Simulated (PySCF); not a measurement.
**C$_{2}$H$_{12}$BN$_{3}$Si$_{2}$: density, localisation and related maps**

```xyz
20

N    -1.0205    2.5808   -0.4458
C    -0.7992    1.4475    0.0739
C    -0.8455    0.1108   -0.5276
Si   -2.3508   -0.9129    0.1958
Si   -0.4375   -2.0532    0.8454
N     0.2364   -0.7628   -0.0634
B     1.6250   -0.5175   -0.5373
N     2.1465    0.8862    0.2542
H    -1.2573    2.5350   -1.4378
H    -0.5619    1.4591    1.1397
H    -0.8528    0.1858   -1.6222
H    -3.2474   -1.2949   -0.9041
H    -3.1745   -0.0722    1.0774
H    -0.2065   -3.4171    0.3436
H    -0.0197   -2.0412    2.2648
H     1.6911   -0.2290   -1.6949
H     2.3728   -1.3725   -0.1862
H     2.1580    0.7161    1.2537
H     3.0692    1.1474   -0.0731
H     1.4694    1.6155    0.0407
```

Geometry: GFN2-xTB.

These are results of PySCF 2.14.0, PBE0/pcSseg-1, SCF density, gas phase, non-relativistic, not measurements.

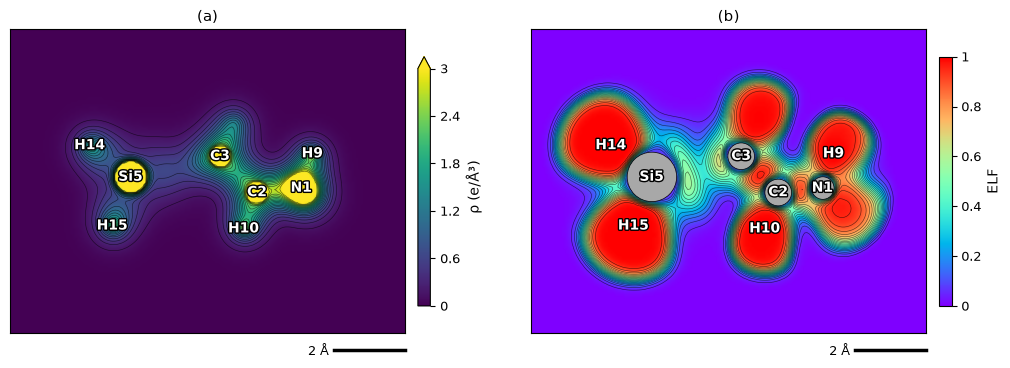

Figure 1. (a) electron density; (b) ELF on the plane of atoms N1, C2 and C3. Grey discs cover the atomic cores in the ELF map.

Interpret the plot.

The section cuts through N, C, Si and H sites.
C–N (1.27 Å): the density is about 2.8 e/Å³ at the midpoint; the ELF peaks at about 0.90 between the atoms: a multiple bond.
C–C (1.47 Å): the density is about 1.9 e/Å³ at the midpoint; the ELF peaks at about 0.95 between the atoms, as expected for a covalent bond.
N–H (1.02 Å): ρ is about 2.8 e/Å³ halfway; the ELF climbs to about 1 towards the hydrogen, as it does in any bond to H: a covalent bond by its length.
The ELF also peaks beside N1, away from the bonds: lone-pair regions.

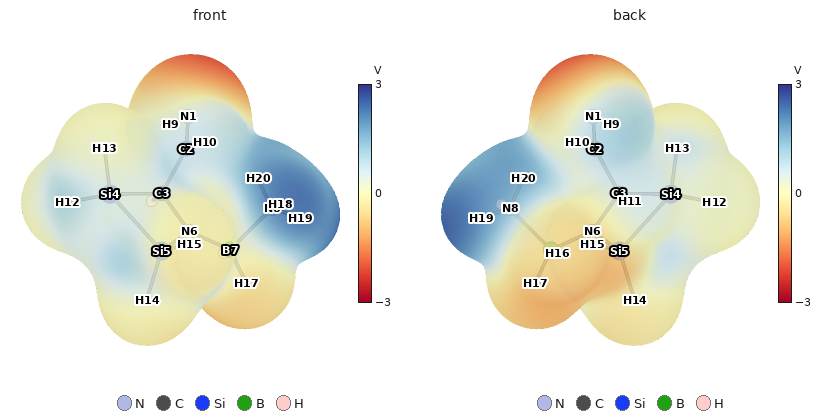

Figure 2. The molecular electrostatic potential painted on the density surface at 0.002 e/bohr³, seen from the front and from behind; red is negative and blue positive.

Where is the surface potential most negative and most positive?

The most negative region (about −1.9 V) lies over N1, the most positive (about +2.5 V) over H18 and H19. N1 is a likely acceptor of a hydrogen bond.

How polar is the molecule by this calculation?

Its dipole moment is 2.53 D.

The PBE0/pcSseg-1 NMR shielding run behind this (20 atoms in its input) took 87 s on one thread of Arm Neoverse N1, with a peak memory of 0.95 GiB. The host was shared, so the time is rough.
